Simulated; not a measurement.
C₂H₃S (charge +1): molecular dynamics (part 2 of 3)

C₂H₃S, charge +1; UKS BLYP-D4/STO-3G. It belongs to a series of runs on one base structure; here: dynamics from the start.

Geometry of the input (Å):
```
C  -0.6692  0.0173  -0.8469
C  0.1555  -0.2059  0.1593
S  1.1799  -0.6779  1.3711
H  -1.7822  0.0170  -0.7030
H  -0.2867  0.2400  -1.8782
H  1.4026  0.6094  1.8977
```

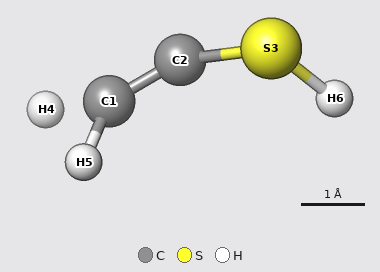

Fig. 1: The geometry at step 182 of the log (ball-and-stick view, seen at a tilt; atoms are numbered from 1 in the order of the input).

**What the program printed, continued**
```
md step   114: t =    57.00 fs  T =  3835.4 K  F+E_penalty+E_count = -12801.08837606 eV  E_kin = 2.974613 eV  (28 SCF iters, 3 dispersion substeps)
md step   115: t =    57.50 fs  T =  3398.0 K  F+E_penalty+E_count = -12800.96869156 eV  E_kin = 2.635329 eV  (28 SCF iters, 3 dispersion substeps)
md step   116: t =    58.00 fs  T =  3225.3 K  F+E_penalty+E_count = -12800.88226817 eV  E_kin = 2.501403 eV  (27 SCF iters, 3 dispersion substeps)
md step   117: t =    58.50 fs  T =  3318.2 K  F+E_penalty+E_count = -12800.79326675 eV  E_kin = 2.573498 eV  (28 SCF iters, 3 dispersion substeps)
md step   118: t =    59.00 fs  T =  3331.8 K  F+E_penalty+E_count = -12800.66897920 eV  E_kin = 2.584009 eV  (28 SCF iters, 3 dispersion substeps)
md step   119: t =    59.50 fs  T =  2864.4 K  F+E_penalty+E_count = -12800.50743299 eV  E_kin = 2.221537 eV  (29 SCF iters, 3 dispersion substeps)
md step   120: t =    60.00 fs  T =  2447.8 K  F+E_penalty+E_count = -12800.34086883 eV  E_kin = 1.898411 eV  (29 SCF iters, 3 dispersion substeps)
md step   121: t =    60.50 fs  T =  2334.4 K  F+E_penalty+E_count = -12800.19738069 eV  E_kin = 1.810439 eV  (29 SCF iters, 3 dispersion substeps)
md step   122: t =    61.00 fs  T =  2170.0 K  F+E_penalty+E_count = -12800.11308049 eV  E_kin = 1.682955 eV  (29 SCF iters, 3 dispersion substeps)
md step   123: t =    61.50 fs  T =  2296.9 K  F+E_penalty+E_count = -12800.08833825 eV  E_kin = 1.781412 eV  (29 SCF iters, 3 dispersion substeps)
md step   124: t =    62.00 fs  T =  2178.1 K  F+E_penalty+E_count = -12800.10788899 eV  E_kin = 1.689211 eV  (29 SCF iters, 3 dispersion substeps)
md step   125: t =    62.50 fs  T =  2270.9 K  F+E_penalty+E_count = -12800.16165816 eV  E_kin = 1.761253 eV  (30 SCF iters, 3 dispersion substeps)
md step   126: t =    63.00 fs  T =  2777.8 K  F+E_penalty+E_count = -12800.22447024 eV  E_kin = 2.154349 eV  (29 SCF iters, 3 dispersion substeps)
md step   127: t =    63.50 fs  T =  2962.4 K  F+E_penalty+E_count = -12800.27350693 eV  E_kin = 2.297507 eV  (30 SCF iters, 3 dispersion substeps)
md step   128: t =    64.00 fs  T =  2899.7 K  F+E_penalty+E_count = -12800.28938331 eV  E_kin = 2.248866 eV  (30 SCF iters, 3 dispersion substeps)
md step   129: t =    64.50 fs  T =  2989.8 K  F+E_penalty+E_count = -12800.26695974 eV  E_kin = 2.318777 eV  (30 SCF iters, 3 dispersion substeps)
md step   130: t =    65.00 fs  T =  2723.4 K  F+E_penalty+E_count = -12800.21569642 eV  E_kin = 2.112182 eV  (29 SCF iters, 3 dispersion substeps)
md step   131: t =    65.50 fs  T =  2478.4 K  F+E_penalty+E_count = -12800.15343710 eV  E_kin = 1.922183 eV  (29 SCF iters, 3 dispersion substeps)
md step   132: t =    66.00 fs  T =  2608.9 K  F+E_penalty+E_count = -12800.09056461 eV  E_kin = 2.023340 eV  (29 SCF iters, 3 dispersion substeps)
md step   133: t =    66.50 fs  T =  2492.7 K  F+E_penalty+E_count = -12800.02822956 eV  E_kin = 1.933263 eV  (29 SCF iters, 3 dispersion substeps)
md step   134: t =    67.00 fs  T =  2230.5 K  F+E_penalty+E_count = -12799.96854174 eV  E_kin = 1.729870 eV  (29 SCF iters, 3 dispersion substeps)
md step   135: t =    67.50 fs  T =  2400.5 K  F+E_penalty+E_count = -12799.91936730 eV  E_kin = 1.861703 eV  (37 SCF iters, 3 dispersion substeps)
md step   136: t =    68.00 fs  T =  2641.1 K  F+E_penalty+E_count = -12799.88439529 eV  E_kin = 2.048296 eV  (28 SCF iters, 3 dispersion substeps)
md step   137: t =    68.50 fs  T =  2561.1 K  F+E_penalty+E_count = -12799.85503271 eV  E_kin = 1.986268 eV  (29 SCF iters, 3 dispersion substeps)
md step   138: t =    69.00 fs  T =  2599.3 K  F+E_penalty+E_count = -12799.84515379 eV  E_kin = 2.015946 eV  (31 SCF iters, 3 dispersion substeps)
md step   139: t =    69.50 fs  T =  2830.7 K  F+E_penalty+E_count = -12799.88558935 eV  E_kin = 2.195364 eV  (30 SCF iters, 3 dispersion substeps)
md step   140: t =    70.00 fs  T =  2743.4 K  F+E_penalty+E_count = -12799.99878399 eV  E_kin = 2.127655 eV  (30 SCF iters, 3 dispersion substeps)
md step   141: t =    70.50 fs  T =  3249.1 K  F+E_penalty+E_count = -12800.22247483 eV  E_kin = 2.519908 eV  (30 SCF iters, 3 dispersion substeps)
md step   142: t =    71.00 fs  T =  3694.1 K  F+E_penalty+E_count = -12800.51563589 eV  E_kin = 2.864984 eV  (30 SCF iters, 3 dispersion substeps)
md step   143: t =    71.50 fs  T =  4058.6 K  F+E_penalty+E_count = -12800.80359628 eV  E_kin = 3.147678 eV  (30 SCF iters, 3 dispersion substeps)
md step   144: t =    72.00 fs  T =  4530.4 K  F+E_penalty+E_count = -12801.02290776 eV  E_kin = 3.513586 eV  (29 SCF iters, 3 dispersion substeps)
md step   145: t =    72.50 fs  T =  4828.9 K  F+E_penalty+E_count = -12801.12446531 eV  E_kin = 3.745111 eV  (29 SCF iters, 3 dispersion substeps)
md step   146: t =    73.00 fs  T =  4215.8 K  F+E_penalty+E_count = -12801.09858836 eV  E_kin = 3.269574 eV  (28 SCF iters, 3 dispersion substeps)
md step   147: t =    73.50 fs  T =  3903.5 K  F+E_penalty+E_count = -12800.96409087 eV  E_kin = 3.027437 eV  (29 SCF iters, 3 dispersion substeps)
md step   148: t =    74.00 fs  T =  4011.2 K  F+E_penalty+E_count = -12800.74260476 eV  E_kin = 3.110905 eV  (30 SCF iters, 3 dispersion substeps)
md step   149: t =    74.50 fs  T =  3730.4 K  F+E_penalty+E_count = -12800.46346881 eV  E_kin = 2.893178 eV  (30 SCF iters, 3 dispersion substeps)
md step   150: t =    75.00 fs  T =  3587.7 K  F+E_penalty+E_count = -12800.18654435 eV  E_kin = 2.782485 eV  (30 SCF iters, 3 dispersion substeps)
md step   151: t =    75.50 fs  T =  3226.5 K  F+E_penalty+E_count = -12799.97164815 eV  E_kin = 2.502309 eV  (28 SCF iters, 3 dispersion substeps)
md step   152: t =    76.00 fs  T =  2973.1 K  F+E_penalty+E_count = -12799.83093208 eV  E_kin = 2.305842 eV  (30 SCF iters, 3 dispersion substeps)
md step   153: t =    76.50 fs  T =  2892.7 K  F+E_penalty+E_count = -12799.79201202 eV  E_kin = 2.243468 eV  (28 SCF iters, 3 dispersion substeps)
md step   154: t =    77.00 fs  T =  2928.0 K  F+E_penalty+E_count = -12799.86124129 eV  E_kin = 2.270866 eV  (28 SCF iters, 3 dispersion substeps)
md step   155: t =    77.50 fs  T =  2997.0 K  F+E_penalty+E_count = -12799.99517545 eV  E_kin = 2.324372 eV  (29 SCF iters, 3 dispersion substeps)
md step   156: t =    78.00 fs  T =  3270.0 K  F+E_penalty+E_count = -12800.17130124 eV  E_kin = 2.536046 eV  (29 SCF iters, 3 dispersion substeps)
md step   157: t =    78.50 fs  T =  3730.0 K  F+E_penalty+E_count = -12800.35267178 eV  E_kin = 2.892836 eV  (30 SCF iters, 3 dispersion substeps)
md step   158: t =    79.00 fs  T =  3428.9 K  F+E_penalty+E_count = -12800.51356569 eV  E_kin = 2.659328 eV  (30 SCF iters, 3 dispersion substeps)
md step   159: t =    79.50 fs  T =  3413.6 K  F+E_penalty+E_count = -12800.64918095 eV  E_kin = 2.647417 eV  (30 SCF iters, 3 dispersion substeps)
md step   160: t =    80.00 fs  T =  3615.2 K  F+E_penalty+E_count = -12800.74280903 eV  E_kin = 2.803787 eV  (30 SCF iters, 3 dispersion substeps)
md step   161: t =    80.50 fs  T =  3826.2 K  F+E_penalty+E_count = -12800.78455262 eV  E_kin = 2.967418 eV  (36 SCF iters, 3 dispersion substeps)
md step   162: t =    81.00 fs  T =  4082.2 K  F+E_penalty+E_count = -12800.77418655 eV  E_kin = 3.166013 eV  (29 SCF iters, 3 dispersion substeps)
md step   163: t =    81.50 fs  T =  4099.7 K  F+E_penalty+E_count = -12800.70180845 eV  E_kin = 3.179586 eV  (29 SCF iters, 3 dispersion substeps)
md step   164: t =    82.00 fs  T =  3980.4 K  F+E_penalty+E_count = -12800.57692496 eV  E_kin = 3.087024 eV  (28 SCF iters, 3 dispersion substeps)
md step   165: t =    82.50 fs  T =  3591.7 K  F+E_penalty+E_count = -12800.42445214 eV  E_kin = 2.785612 eV  (30 SCF iters, 3 dispersion substeps)
md step   166: t =    83.00 fs  T =  3592.1 K  F+E_penalty+E_count = -12800.28853403 eV  E_kin = 2.785854 eV  (30 SCF iters, 3 dispersion substeps)
md step   167: t =    83.50 fs  T =  3615.1 K  F+E_penalty+E_count = -12800.21013326 eV  E_kin = 2.803727 eV  (29 SCF iters, 3 dispersion substeps)
md step   168: t =    84.00 fs  T =  3447.5 K  F+E_penalty+E_count = -12800.20489423 eV  E_kin = 2.673767 eV  (29 SCF iters, 3 dispersion substeps)
md step   169: t =    84.50 fs  T =  3209.7 K  F+E_penalty+E_count = -12800.25307905 eV  E_kin = 2.489302 eV  (29 SCF iters, 3 dispersion substeps)
md step   170: t =    85.00 fs  T =  3236.8 K  F+E_penalty+E_count = -12800.33067437 eV  E_kin = 2.510367 eV  (29 SCF iters, 3 dispersion substeps)
md step   171: t =    85.50 fs  T =  3263.9 K  F+E_penalty+E_count = -12800.41392964 eV  E_kin = 2.531340 eV  (29 SCF iters, 3 dispersion substeps)
md step   172: t =    86.00 fs  T =  3782.2 K  F+E_penalty+E_count = -12800.49522433 eV  E_kin = 2.933346 eV  (29 SCF iters, 3 dispersion substeps)
md step   173: t =    86.50 fs  T =  3740.7 K  F+E_penalty+E_count = -12800.55216485 eV  E_kin = 2.901145 eV  (29 SCF iters, 3 dispersion substeps)
md step   174: t =    87.00 fs  T =  4168.8 K  F+E_penalty+E_count = -12800.57594074 eV  E_kin = 3.233172 eV  (29 SCF iters, 3 dispersion substeps)
md step   175: t =    87.50 fs  T =  3987.2 K  F+E_penalty+E_count = -12800.56642993 eV  E_kin = 3.092329 eV  (29 SCF iters, 3 dispersion substeps)
md step   176: t =    88.00 fs  T =  3984.9 K  F+E_penalty+E_count = -12800.52977775 eV  E_kin = 3.090546 eV  (29 SCF iters, 3 dispersion substeps)
md step   177: t =    88.50 fs  T =  3737.8 K  F+E_penalty+E_count = -12800.47730947 eV  E_kin = 2.898853 eV  (29 SCF iters, 3 dispersion substeps)
md step   178: t =    89.00 fs  T =  3198.7 K  F+E_penalty+E_count = -12800.40690499 eV  E_kin = 2.480776 eV  (29 SCF iters, 3 dispersion substeps)
md step   179: t =    89.50 fs  T =  3138.0 K  F+E_penalty+E_count = -12800.33189334 eV  E_kin = 2.433723 eV  (29 SCF iters, 3 dispersion substeps)
md step   180: t =    90.00 fs  T =  3359.8 K  F+E_penalty+E_count = -12800.24665111 eV  E_kin = 2.605741 eV  (30 SCF iters, 3 dispersion substeps)
md step   181: t =    90.50 fs  T =  3499.6 K  F+E_penalty+E_count = -12800.13424783 eV  E_kin = 2.714132 eV  (31 SCF iters, 3 dispersion substeps)
md step   182: t =    91.00 fs  T =  3404.1 K  F+E_penalty+E_count = -12800.00026825 eV  E_kin = 2.640099 eV  (29 SCF iters, 3 dispersion substeps)
md step   183: t =    91.50 fs  T =  3517.4 K  F+E_penalty+E_count = -12799.84468208 eV  E_kin = 2.727967 eV  (29 SCF iters, 3 dispersion substeps)
md step   184: t =    92.00 fs  T =  3532.3 K  F+E_penalty+E_count = -12799.66486374 eV  E_kin = 2.739512 eV  (30 SCF iters, 3 dispersion substeps)
md step   185: t =    92.50 fs  T =  3619.9 K  F+E_penalty+E_count = -12799.49881552 eV  E_kin = 2.807430 eV  (30 SCF iters, 3 dispersion substeps)
md step   186: t =    93.00 fs  T =  3618.6 K  F+E_penalty+E_count = -12799.40033293 eV  E_kin = 2.806407 eV  (34 SCF iters, 3 dispersion substeps)
md step   187: t =    93.50 fs  T =  3691.6 K  F+E_penalty+E_count = -12799.38221130 eV  E_kin = 2.863074 eV  (31 SCF iters, 3 dispersion substeps)
md step   188: t =    94.00 fs  T =  3658.6 K  F+E_penalty+E_count = -12799.44658792 eV  E_kin = 2.837480 eV  (30 SCF iters, 3 dispersion substeps)
md step   189: t =    94.50 fs  T =  3596.9 K  F+E_penalty+E_count = -12799.58451919 eV  E_kin = 2.789604 eV  (30 SCF iters, 3 dispersion substeps)
md step   190: t =    95.00 fs  T =  3764.0 K  F+E_penalty+E_count = -12799.79011618 eV  E_kin = 2.919206 eV  (30 SCF iters, 3 dispersion substeps)
md step   191: t =    95.50 fs  T =  3973.5 K  F+E_penalty+E_count = -12800.02472861 eV  E_kin = 3.081659 eV  (31 SCF iters, 3 dispersion substeps)
md step   192: t =    96.00 fs  T =  4323.7 K  F+E_penalty+E_count = -12800.23743682 eV  E_kin = 3.353301 eV  (31 SCF iters, 3 dispersion substeps)
md step   193: t =    96.50 fs  T =  4373.4 K  F+E_penalty+E_count = -12800.38602207 eV  E_kin = 3.391828 eV  (30 SCF iters, 3 dispersion substeps)
md step   194: t =    97.00 fs  T =  4474.6 K  F+E_penalty+E_count = -12800.41742285 eV  E_kin = 3.470303 eV  (31 SCF iters, 3 dispersion substeps)
md step   195: t =    97.50 fs  T =  4347.3 K  F+E_penalty+E_count = -12800.33072390 eV  E_kin = 3.371584 eV  (31 SCF iters, 3 dispersion substeps)
md step   196: t =    98.00 fs  T =  4211.0 K  F+E_penalty+E_count = -12800.17743404 eV  E_kin = 3.265860 eV  (31 SCF iters, 3 dispersion substeps)
md step   197: t =    98.50 fs  T =  3915.9 K  F+E_penalty+E_count = -12800.04417579 eV  E_kin = 3.037053 eV  (29 SCF iters, 3 dispersion substeps)
md step   198: t =    99.00 fs  T =  3959.1 K  F+E_penalty+E_count = -12800.03041217 eV  E_kin = 3.070531 eV  (30 SCF iters, 3 dispersion substeps)
md step   199: t =    99.50 fs  T =  4274.4 K  F+E_penalty+E_count = -12800.18991495 eV  E_kin = 3.315089 eV  (30 SCF iters, 3 dispersion substeps)
md step   200: t =   100.00 fs  T =  4926.7 K  F+E_penalty+E_count = -12800.47955151 eV  E_kin = 3.820915 eV  (31 SCF iters, 3 dispersion substeps)
md step   201: t =   100.50 fs  T =  5498.9 K  F+E_penalty+E_count = -12800.77253903 eV  E_kin = 4.264705 eV  (31 SCF iters, 3 dispersion substeps)
md step   202: t =   101.00 fs  T =  5645.8 K  F+E_penalty+E_count = -12800.96092138 eV  E_kin = 4.378646 eV  (30 SCF iters, 3 dispersion substeps)
md step   203: t =   101.50 fs  T =  5482.1 K  F+E_penalty+E_count = -12801.00833272 eV  E_kin = 4.251682 eV  (31 SCF iters, 3 dispersion substeps)
md step   204: t =   102.00 fs  T =  5145.9 K  F+E_penalty+E_count = -12800.92152825 eV  E_kin = 3.990929 eV  (30 SCF iters, 3 dispersion substeps)
md step   205: t =   102.50 fs  T =  4804.2 K  F+E_penalty+E_count = -12800.73414316 eV  E_kin = 3.725917 eV  (30 SCF iters, 3 dispersion substeps)
md step   206: t =   103.00 fs  T =  4743.8 K  F+E_penalty+E_count = -12800.46272379 eV  E_kin = 3.679135 eV  (30 SCF iters, 3 dispersion substeps)
md step   207: t =   103.50 fs  T =  4202.1 K  F+E_penalty+E_count = -12800.14234885 eV  E_kin = 3.258984 eV  (29 SCF iters, 3 dispersion substeps)
md step   208: t =   104.00 fs  T =  3997.4 K  F+E_penalty+E_count = -12799.79750537 eV  E_kin = 3.100253 eV  (31 SCF iters, 3 dispersion substeps)
md step   209: t =   104.50 fs  T =  3581.8 K  F+E_penalty+E_count = -12799.43775143 eV  E_kin = 2.777888 eV  (27 SCF iters, 3 dispersion substeps)
md step   210: t =   105.00 fs  T =  2858.5 K  F+E_penalty+E_count = -12799.11354821 eV  E_kin = 2.216955 eV  (31 SCF iters, 3 dispersion substeps)
md step   211: t =   105.50 fs  T =  2670.9 K  F+E_penalty+E_count = -12798.87497500 eV  E_kin = 2.071444 eV  (31 SCF iters, 3 dispersion substeps)
md step   212: t =   106.00 fs  T =  2540.4 K  F+E_penalty+E_count = -12798.71947283 eV  E_kin = 1.970238 eV  (30 SCF iters, 3 dispersion substeps)
md step   213: t =   106.50 fs  T =  2817.3 K  F+E_penalty+E_count = -12798.66216280 eV  E_kin = 2.184949 eV  (25 SCF iters, 3 dispersion substeps)
md step   214: t =   107.00 fs  T =  3145.5 K  F+E_penalty+E_count = -12798.74959543 eV  E_kin = 2.439496 eV  (31 SCF iters, 3 dispersion substeps)
md step   215: t =   107.50 fs  T =  3403.5 K  F+E_penalty+E_count = -12798.95535700 eV  E_kin = 2.639610 eV  (31 SCF iters, 3 dispersion substeps)
md step   216: t =   108.00 fs  T =  3885.8 K  F+E_penalty+E_count = -12799.21751091 eV  E_kin = 3.013666 eV  (31 SCF iters, 3 dispersion substeps)
md step   217: t =   108.50 fs  T =  4206.8 K  F+E_penalty+E_count = -12799.51241963 eV  E_kin = 3.262639 eV  (30 SCF iters, 3 dispersion substeps)
md step   218: t =   109.00 fs  T =  4668.7 K  F+E_penalty+E_count = -12799.83748481 eV  E_kin = 3.620852 eV  (30 SCF iters, 3 dispersion substeps)
md step   219: t =   109.50 fs  T =  4271.1 K  F+E_penalty+E_count = -12800.15367657 eV  E_kin = 3.312506 eV  (30 SCF iters, 3 dispersion substeps)
md step   220: t =   110.00 fs  T =  4920.7 K  F+E_penalty+E_count = -12800.44920098 eV  E_kin = 3.816328 eV  (30 SCF iters, 3 dispersion substeps)
md step   221: t =   110.50 fs  T =  5229.9 K  F+E_penalty+E_count = -12800.71391388 eV  E_kin = 4.056134 eV  (29 SCF iters, 3 dispersion substeps)
md step   222: t =   111.00 fs  T =  5161.2 K  F+E_penalty+E_count = -12800.91093673 eV  E_kin = 4.002818 eV  (29 SCF iters, 3 dispersion substeps)
md step   223: t =   111.50 fs  T =  5821.9 K  F+E_penalty+E_count = -12801.02536113 eV  E_kin = 4.515201 eV  (29 SCF iters, 3 dispersion substeps)
md step   224: t =   112.00 fs  T =  5889.5 K  F+E_penalty+E_count = -12801.03905733 eV  E_kin = 4.567661 eV  (29 SCF iters, 3 dispersion substeps)
md step   225: t =   112.50 fs  T =  6118.5 K  F+E_penalty+E_count = -12800.91913961 eV  E_kin = 4.745265 eV  (27 SCF iters, 3 dispersion substeps)
md step   226: t =   113.00 fs  T =  5814.1 K  F+E_penalty+E_count = -12800.64762628 eV  E_kin = 4.509203 eV  (28 SCF iters, 3 dispersion substeps)
md step   227: t =   113.50 fs  T =  5254.4 K  F+E_penalty+E_count = -12800.25883335 eV  E_kin = 4.075086 eV  (28 SCF iters, 3 dispersion substeps)
md step   228: t =   114.00 fs  T =  4577.1 K  F+E_penalty+E_count = -12799.81753365 eV  E_kin = 3.549815 eV  (27 SCF iters, 3 dispersion substeps)
md step   229: t =   114.50 fs  T =  3899.9 K  F+E_penalty+E_count = -12799.53858199 eV  E_kin = 3.024582 eV  (27 SCF iters, 3 dispersion substeps)
md step   230: t =   115.00 fs  T =  4132.0 K  F+E_penalty+E_count = -12799.58444583 eV  E_kin = 3.204638 eV  (28 SCF iters, 3 dispersion substeps)
md step   231: t =   115.50 fs  T =  4403.4 K  F+E_penalty+E_count = -12799.92226430 eV  E_kin = 3.415097 eV  (27 SCF iters, 3 dispersion substeps)
md step   232: t =   116.00 fs  T =  4855.7 K  F+E_penalty+E_count = -12800.41070137 eV  E_kin = 3.765856 eV  (28 SCF iters, 3 dispersion substeps)
md step   233: t =   116.50 fs  T =  5774.1 K  F+E_penalty+E_count = -12800.89531755 eV  E_kin = 4.478177 eV  (28 SCF iters, 3 dispersion substeps)
md step   234: t =   117.00 fs  T =  6031.9 K  F+E_penalty+E_count = -12801.24827119 eV  E_kin = 4.678090 eV  (28 SCF iters, 3 dispersion substeps)
md step   235: t =   117.50 fs  T =  6048.2 K  F+E_penalty+E_count = -12801.42750704 eV  E_kin = 4.690750 eV  (28 SCF iters, 3 dispersion substeps)
md step   236: t =   118.00 fs  T =  6535.9 K  F+E_penalty+E_count = -12801.46695737 eV  E_kin = 5.069014 eV  (28 SCF iters, 3 dispersion substeps)
md step   237: t =   118.50 fs  T =  6503.8 K  F+E_penalty+E_count = -12801.39562773 eV  E_kin = 5.044111 eV  (28 SCF iters, 3 dispersion substeps)
md step   238: t =   119.00 fs  T =  6176.8 K  F+E_penalty+E_count = -12801.24259096 eV  E_kin = 4.790459 eV  (30 SCF iters, 3 dispersion substeps)
md step   239: t =   119.50 fs  T =  5859.6 K  F+E_penalty+E_count = -12801.02757845 eV  E_kin = 4.544451 eV  (30 SCF iters, 3 dispersion substeps)
md step   240: t =   120.00 fs  T =  5312.8 K  F+E_penalty+E_count = -12800.77194247 eV  E_kin = 4.120383 eV  (30 SCF iters, 3 dispersion substeps)
md step   241: t =   120.50 fs  T =  4973.0 K  F+E_penalty+E_count = -12800.50572455 eV  E_kin = 3.856848 eV  (30 SCF iters, 3 dispersion substeps)
md step   242: t =   121.00 fs  T =  4600.7 K  F+E_penalty+E_count = -12800.25339706 eV  E_kin = 3.568132 eV  (30 SCF iters, 3 dispersion substeps)
md step   243: t =   121.50 fs  T =  4650.9 K  F+E_penalty+E_count = -12800.02342084 eV  E_kin = 3.607026 eV  (30 SCF iters, 3 dispersion substeps)
md step   244: t =   122.00 fs  T =  4653.2 K  F+E_penalty+E_count = -12799.80658151 eV  E_kin = 3.608810 eV  (30 SCF iters, 3 dispersion substeps)
md step   245: t =   122.50 fs  T =  4926.2 K  F+E_penalty+E_count = -12799.60763515 eV  E_kin = 3.820562 eV  (30 SCF iters, 3 dispersion substeps)
md step   246: t =   123.00 fs  T =  4662.7 K  F+E_penalty+E_count = -12799.45600134 eV  E_kin = 3.616177 eV  (30 SCF iters, 3 dispersion substeps)
md step   247: t =   123.50 fs  T =  4790.1 K  F+E_penalty+E_count = -12799.37419732 eV  E_kin = 3.714987 eV  (27 SCF iters, 3 dispersion substeps)
md step   248: t =   124.00 fs  T =  4870.3 K  F+E_penalty+E_count = -12799.36172443 eV  E_kin = 3.777222 eV  (30 SCF iters, 3 dispersion substeps)
md step   249: t =   124.50 fs  T =  4998.0 K  F+E_penalty+E_count = -12799.44171961 eV  E_kin = 3.876283 eV  (30 SCF iters, 3 dispersion substeps)
md step   250: t =   125.00 fs  T =  4926.5 K  F+E_penalty+E_count = -12799.62280541 eV  E_kin = 3.820806 eV  (29 SCF iters, 3 dispersion substeps)
```

Cost: the BLYP-D4/STO-3G dynamics run behind this (6 atoms in its input) took 4.7 min of wall time on one thread of Arm Neoverse V1. Command: `dft run input.yaml --threads 1 --pin off --max-ram 2048MiB --backend cpu --events-out ev --progress --plain --runs-dir out`. The host was shared with other jobs. The program was a development build.
